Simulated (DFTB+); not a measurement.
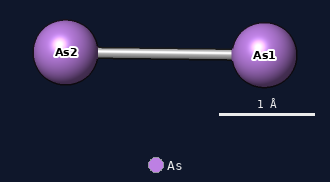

Figure 1. The structure as given in the input (ball-and-stick view, seen at a tilt; atoms are numbered from 1 in the order of the input). Bond lengths as drawn: As–As 2.09 Å.

# Run report: As$_{2}$, energy and gradient calculation

System: As$_{2}$.
Method: GFN1-xTB, R-SCC, dispersion built in, COSMO solvent benzene (DFTB+ 25.1).

The geometry comes from this level: GFN2-xTB.

### Input file (dftb_in.hsd)
```
Geometry = xyzFormat {
  <<< "mol.xyz"
}

Hamiltonian = xTB {
  Method = "GFN1-xTB"
  Solvation = Cosmo {
    Solvent = fromName {
      "benzene"
    }
    RadiiScaling {
      As = 1.1
    }
    AngularGrid = 50
    FreeEnergyShift [kcal/mol] = 0.0
    Solver = DomainDecomposition {
      MaxMoment = 10
      Accuracy = 1e-08
    }
  }
}

Analysis {
  PrintForces = Yes
}

Options {
  WriteResultsTag = Yes
}

InputVersion = 25.1
```

### File mol.xyz
```
2

As     0.000000     0.000000     0.000000
As     0.000000     0.000000     2.093970
```

Machine: 1 thread of AMD EPYC (Zen 3), 24 GiB of memory available, shared host.

Launched with:
```bash
dftb+ > run.log
```

### Output
```
|  DFTB+ development version (commit: a23bfb2)

Reading input file 'dftb_in.hsd'
Parser version: 14

--------------------------------------------------------------------------------

Processed input in HSD format written to 'dftb_pin.hsd'

Starting initialization...
--------------------------------------------------------------------------------
OpenMP threads:              1
Chosen random seed:          197339838
Current stacksize:           unlimited
Mode:                        Static calculation
Self consistent charges:     Yes
SCC-tolerance:                 0.100000E-04
Max. scc iterations:                    100
Shell resolved Hubbard:      Yes
Spin polarisation:           No
Nr. of up electrons:             5.000000
Nr. of down electrons:           5.000000
Periodic boundaries:         No
Electronic solver:           Relatively robust
Mixer:                       Broyden mixer
Mixing parameter:                  0.200000
Nr. of chrg. vec. in memory:            100
Max. SCC-cycles:                        100
tblite library version:      0.3.0
-> parametrization:          GFN1-xTB
-> repulsion:                Yes
-> dispersion:               Yes
-> halogen bonding:          Yes
-> electrostatics:           Yes
   -> isotropic:             Yes
   -> anisotropic:           No
   -> third-order:           Yes
Electronic temperature:              0.950045E-03 H      0.258520E-01 eV
Initial charges:             Set automatically (system chrg:   0.000E+00)
Included shells:            As:  s, p, d
Solvation:                   conductor like screening model
Dielectric constant:           7.000000E+00
Free energy shift:             0.000000E+00 H      0.000000E+00 eV
Grid points:                   1.000000E+02 total            50 per atom
Solver:                      domain decomposition
SASA model:                  No
Solvated fields rescaled:    Yes
Extra options:
                             Mulliken analysis
                             Force calculation
Force type                   original

--------------------------------------------------------------------------------

***  Geometry step: 0

 iSCC Total electronic   Diff electronic      SCC error
    1   -0.47012570E+01    0.00000000E+00    0.11734593E+00
    2   -0.47012571E+01   -0.47012570E+01    0.93834497E-01
    3   -0.47012572E+01   -0.55467227E-07    0.20983886E-03
    4   -0.47012572E+01   -0.98093810E-07    0.16686477E-03
    5   -0.47012572E+01   -0.44408921E-14    0.94007677E-10

Total Energy:                       -4.6817536417 H         -127.3970 eV
Extrapolated to 0K:                 -4.6817536417 H         -127.3970 eV
Total Mermin free energy:           -4.6817536417 H         -127.3970 eV
Force related energy:               -4.6817536417 H         -127.3970 eV

Cavity information written to dftbp.cosmo

--------------------------------------------------------------------------------
--------------------------------------------------------------------------------
--------------------------------------------------------------------------------
Missing                                +       0.01 (100.0%)       0.01 (100.0%)
Total                                  =       0.01 (100.0%)       0.01 (100.0%)
--------------------------------------------------------------------------------
```

### File detailed.out
```
Fermi distribution function

Calculation with static geometry

********************************************************************************
 iSCC Total electronic   Diff electronic      SCC error
    5   -0.47012572E+01   -0.44408921E-14    0.94007677E-10
********************************************************************************

 Total charge:    -0.00000000

 Atomic gross charges (e)
 Atom           Charge
    1       0.00000000
    2      -0.00000000

Nr. of electrons (up):     10.00000000
Atom populations (up)
 Atom       Population
    1       5.00000000
    2       5.00000000

l-shell populations (up)
 Atom Sh.   l       Population
    1   1   0       1.88286454
    1   2   1       3.01085216
    1   3   2       0.10628330
    2   1   0       1.88286454
    2   2   1       3.01085216
    2   3   2       0.10628330

Orbital populations (up)
 Atom Sh.   l   m       Population  Label
    1   1   0   0       1.88286454  s
    1   2   1  -1       0.96797875  p_y
    1   2   1   0       1.07489466  p_z
    1   2   1   1       0.96797875  p_x
    1   3   2  -2       0.04224080  d_xy
    1   3   2  -1       0.03202125  d_yz
    1   3   2   0       0.03202125  d_z2
    1   3   2   1       0.00000000  d_xz
    1   3   2   2       0.00000000  d_x2-y2
    2   1   0   0       1.88286454  s
    2   2   1  -1       0.96797875  p_y
    2   2   1   0       1.07489466  p_z
    2   2   1   1       0.96797875  p_x
    2   3   2  -2       0.04224080  d_xy
    2   3   2  -1       0.03202125  d_yz
    2   3   2   0       0.03202125  d_z2
    2   3   2   1       0.00000000  d_xz
    2   3   2   2       0.00000000  d_x2-y2

Fermi level:                        -0.3118758236 H           -8.4866 eV
Band energy:                        -4.7442846232 H         -129.0986 eV
TS:                                  0.0000000000 H            0.0000 eV
Band free energy (E-TS):            -4.7442846232 H         -129.0986 eV
Extrapolated E(0K):                 -4.7442846232 H         -129.0986 eV
Input / Output electrons (q):     10.0000000000     10.0000000000

Energy H0:                          -4.7013031161 H         -127.9290 eV
Energy SCC:                          0.0000459202 H            0.0012 eV
Solvation energy:                   -0.0000000000 H           -0.0000 eV
Total Electronic energy:            -4.7012571960 H         -127.9277 eV
Repulsive energy:                    0.0200003280 H            0.5442 eV
Halogen correction energy:           0.0000000000 H            0.0000 eV
Total energy:                       -4.6817536417 H         -127.3970 eV
Extrapolated to 0:                  -4.6817536417 H         -127.3970 eV
Total Mermin free energy:           -4.6817536417 H         -127.3970 eV
Force related energy:               -4.6817536417 H         -127.3970 eV

Non-constrained calculation

SCC converged

Total Forces
    1     -0.000000000000      0.000000000000      0.004796977825
    2      0.000000000000     -0.000000000000     -0.004796977825

Maximal derivative component:        0.479698E-02 au

Dipole moment:   -0.00000000   -0.00000000   -0.00000000 au
Dipole moment:   -0.00000000   -0.00000000   -0.00000000 Debye
```

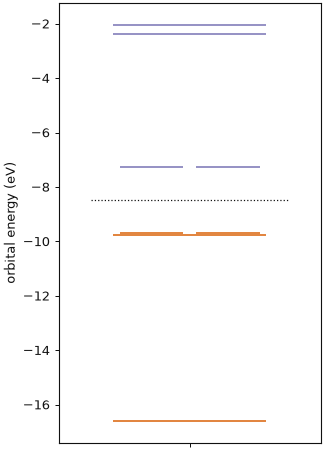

Figure 2. Orbital energies near the frontier; the dotted line parts filled from empty levels, and levels within 0.02 eV of each other stand side by side. Highest filled −9.69 eV, lowest empty −7.28 eV, 2.41 eV apart.

### Key numbers

| quantity | value |
| --- | --- |
| outcome | converged |
| Mermin free energy | −4.681754 hartree |
| solvation energy | 0.000000 hartree |
| basis functions | 18 |
| largest force | 0.247 eV/Å |
| HOMO | −9.69 eV |
| LUMO | −7.28 eV |
| dipole moment | 0.00 D |
| peak memory | 0.071 GiB |

### Notes

Settings noted for this run: angular_grid.

Run time: the DFTB+ run behind this (2 atoms in its input) took 0.06 s (wall time) on one thread of AMD EPYC 7B13 (Zen 3). The machine was shared, so the time is rough.
